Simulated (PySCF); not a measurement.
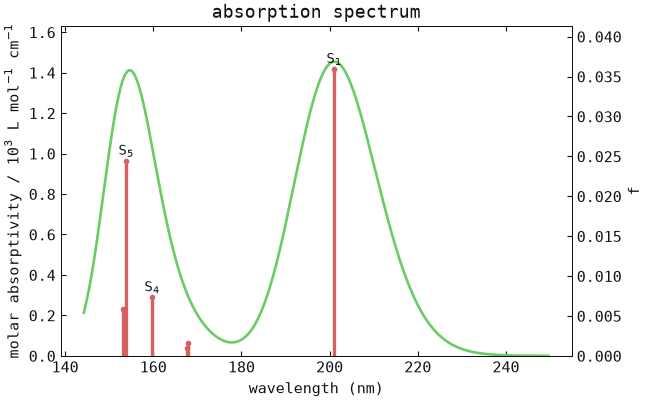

Computed absorption of C₄H₁₁N, SMILES CC(C)(C)N. Vertical TDDFT excitations, PBE0/def2-SVPD in PySCF 2.14.0, at a GFN2-xTB geometry (no frequency check), gas phase. The lowest 6 singlet states are shown; each is broadened by a Gaussian of 1/e half-width 0.40 eV. Sticks give oscillator strengths (right axis).

Question: Where is the maximum of the broadened curve, and how high is it?

Answer: At about 6.2 eV (201 nm), with ε near 1500 L mol⁻¹ cm⁻¹.

Question: List the transitions behind the spectrum.

Answer:
```csv
state,E (eV),λ (nm),f,main character
S1,6.17,201,0.036,HOMO → LUMO (95 %)
S2,7.39,168,0.002,HOMO → LUMO+1 (89 %)
S3,7.40,168,0.001,HOMO → LUMO+2 (65 %)
S4,7.76,160,0.007,HOMO → LUMO+3 (67 %)
S5,8.06,154,0.024,HOMO → LUMO+5 (87 %)
S6,8.10,153,0.006,HOMO → LUMO+4 (95 %)
```

Note: states above the negative HOMO energy depend on the basis; the tight-binding geometry is rougher than a DFT one and adds to the error; core orbitals are frozen in the response.

The TDDFT PBE0/def2-SVPD run behind this (16 atoms in its input) took 15 s on one thread of Arm Neoverse V2, with a peak memory of 0.76 GiB. The host was shared with other jobs.
